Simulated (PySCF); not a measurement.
## NMR shielding calculation, with input and output: C₆H₄N₂O

System: C₆H₄N₂O, SMILES N#Cc1cc(O)ccn1.
Method: GIAO PBE0/pcSseg-1 NMR shielding, non-relativistic, gas phase (PySCF 2.14.0).

The geometry comes from this level: GFN2-xTB. It belongs to a series of runs on one base structure; here: H on C replaced by CN. Figures and captions count atoms from 1; the log counts them from 0 in places.

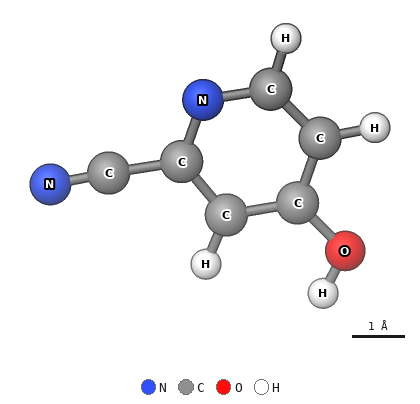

*The structure as given in the input (ball-and-stick view, seen at an oblique angle).*

## Input
```
{"job": {"kind": "nmr", "xc": "PBE0", "basis": "pcSseg-1"}, "charge": 0, "multiplicity": 1}
N      3.542606    -1.278094    -0.013868
C      2.529554    -0.744447    -0.001924
C      1.245285    -0.131601     0.008404
C      0.113404    -0.944529    -0.037889
C     -1.134748    -0.328590    -0.027256
O     -2.290014    -1.019310    -0.068870
C     -1.183872     1.065218     0.028822
C      0.009121     1.765732     0.070611
N      1.198644     1.195777     0.061169
H      0.211101    -2.020547    -0.080857
H     -2.122035    -1.969629    -0.108680
H     -2.138363     1.564435     0.038578
H      0.014928     2.846070     0.114033
```

The first line tells a small driver script what to run in PySCF; the rest is the geometry in Å.

Launch command:
```bash
OMP_NUM_THREADS=1 python <driver script> task.json out
```

## Output
```
coarse grid: 12208 points
cycle   1  E = -415.0688221626  dE =  1.840e+00  |g| = 6.844e-01  |ddm| = 3.781e+00
cycle   2  E = -414.8737669722  dE =  1.951e-01  |g| = 1.201e+00  |ddm| = 1.808e+00
cycle   3  E = -415.1538441445  dE = -2.801e-01  |g| = 2.336e-01  |ddm| = 1.219e+00
cycle   4  E = -415.1645384889  dE = -1.069e-02  |g| = 8.407e-02  |ddm| = 2.277e-01
cycle   5  E = -415.1658732920  dE = -1.335e-03  |g| = 2.446e-02  |ddm| = 7.590e-02
cycle   6  E = -415.1659945575  dE = -1.213e-04  |g| = 8.279e-03  |ddm| = 3.042e-02
cycle   7  E = -415.1660110799  dE = -1.652e-05  |g| = 2.576e-03  |ddm| = 1.128e-02
cycle   8  E = -415.1660125402  dE = -1.460e-06  |g| = 7.553e-04  |ddm| = 2.978e-03
final grid: 121928 points
cycle   9  E = -415.2257807782  dE = -2.752e-05  |g| = 9.617e-03  |ddm| = 3.868e-02
cycle  10  E = -415.2257574642  dE =  2.331e-05  |g| = 1.467e-02  |ddm| = 2.116e-02
cycle  11  E = -415.2257995573  dE = -4.209e-05  |g| = 1.486e-03  |ddm| = 1.331e-02
cycle  12  E = -415.2258000248  dE = -4.675e-07  |g| = 4.786e-04  |ddm| = 1.757e-03
cycle  13  E = -415.2258000750  dE = -5.025e-08  |g| = 1.500e-04  |ddm| = 5.987e-04
cycle  14  E = -415.2258000798  dE = -4.734e-09  |g| = 6.445e-05  |ddm| = 1.835e-04
cycle  15  E = -415.2258000805  dE = -7.208e-10  |g| = 2.979e-05  |ddm| = 6.905e-05
```

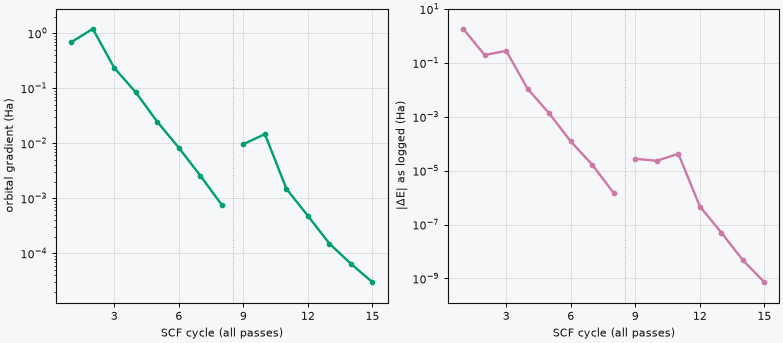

*Convergence of the self-consistent field: orbital gradient and size of the energy change against the SCF cycle. The dotted line marks the change from a coarse to the final integration grid.*

The first 8 cycles use a coarse grid, the final grid takes over at cycle 9, and the field converges after 15 cycles in all.

```
converged SCF energy = -415.2258000805

GIAO shielding tensors (ppm)
atom      isotropic    diamagn.    paramagn.     s11        s22        s33       span
  0 N      -45.542     340.328    -385.870   -194.145   -192.391    249.909    444.054
  1 C       64.177     259.343    -195.166    -55.389    -42.648    290.569    345.958
  2 C       46.237     252.461    -206.225    -63.919     64.353    138.276    202.194
  3 C       65.312     259.006    -193.694    -25.433     65.867    155.502    180.935
  4 C       16.892     253.024    -236.131    -75.371     -0.512    126.560    201.931
  5 O      199.620     387.164    -187.544    142.197    228.103    228.561     86.363
  6 C       69.109     256.024    -186.915    -20.073     58.583    168.818    188.890
  7 C       29.387     248.908    -219.521    -76.122     19.451    144.833    220.955
  8 N      -76.209     328.977    -405.186   -389.070   -147.480    307.922    696.992
  9 H       24.680      32.894      -8.214     21.598     23.270     29.173      7.575
 10 H       26.852      31.646      -4.794     19.424     25.793     35.340     15.915
 11 H       24.583      30.176      -5.593     21.746     23.908     28.094      6.348
 12 H       22.830      28.568      -5.738     18.947     23.139     26.403      7.457
```

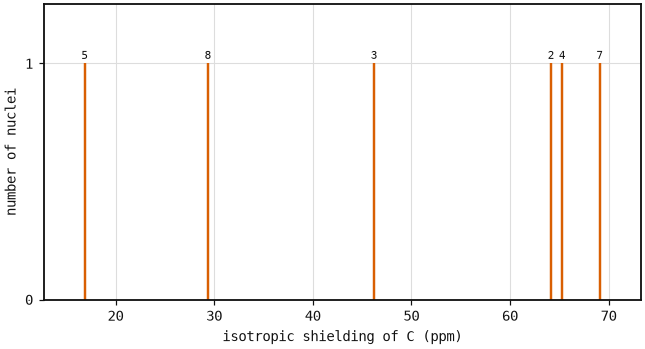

*Isotropic shieldings of the carbon nuclei in this fixed geometry, labelled by atom number; shielding grows to the right, so chemical shift grows to the left.*

The least shielded is C5 (16.9 ppm), the most shielded C7 (69.1 ppm).

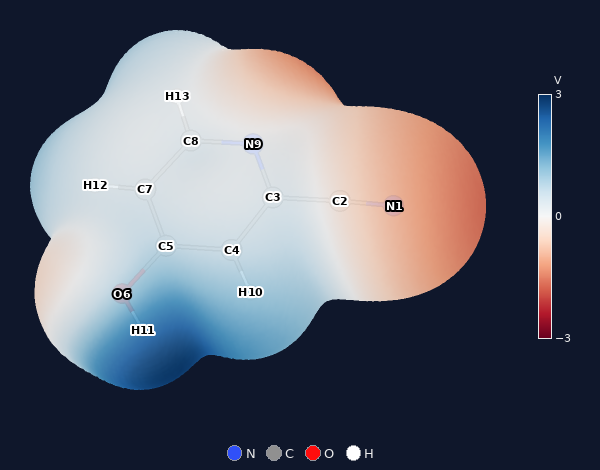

*The molecular electrostatic potential painted on the density surface at 0.001 e/bohr³, seen at a tilt; the colour scale runs from red (negative) to blue (positive).*

A positive charge is drawn to the negative regions and a negative charge to the positive ones.

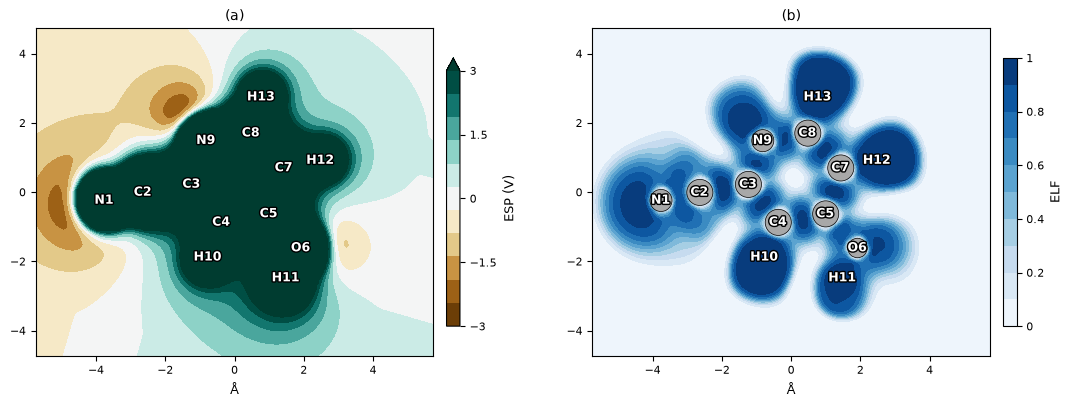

*(a) electrostatic potential; (b) electron localisation function on the molecular plane. Grey discs, where drawn, cover atomic cores.*

The section cuts through N, C, O and H sites. C–N (1.15 Å): the ELF peaks at about 0.85 between the atoms; a multiple bond by its length, whose ELF region spreads away from the axis. O–H (0.97 Å): the ELF climbs to about 1 towards the hydrogen, as it does in any bond to H (a covalent bond by its length).

## Results in brief

| quantity | value |
| --- | --- |
| outcome | converged |
| total energy | −415.225800 hartree |
| HOMO | −8.09 eV |
| LUMO | −1.92 eV |
| dipole moment | 5.21 D |
| isotropic shielding, N | −76.2 to −45.5 ppm |
| isotropic shielding, C | 16.9 to 69.1 ppm |
| isotropic shielding, O | 199.6 ppm |
| isotropic shielding, H | 22.8 to 26.9 ppm |
| hardware | 1 CPU thread, shared host |
| wall time | 25 s |
| peak memory | 0.76 GiB |

Hardware: one thread of Arm Neoverse V1. The machine was shared with other jobs.
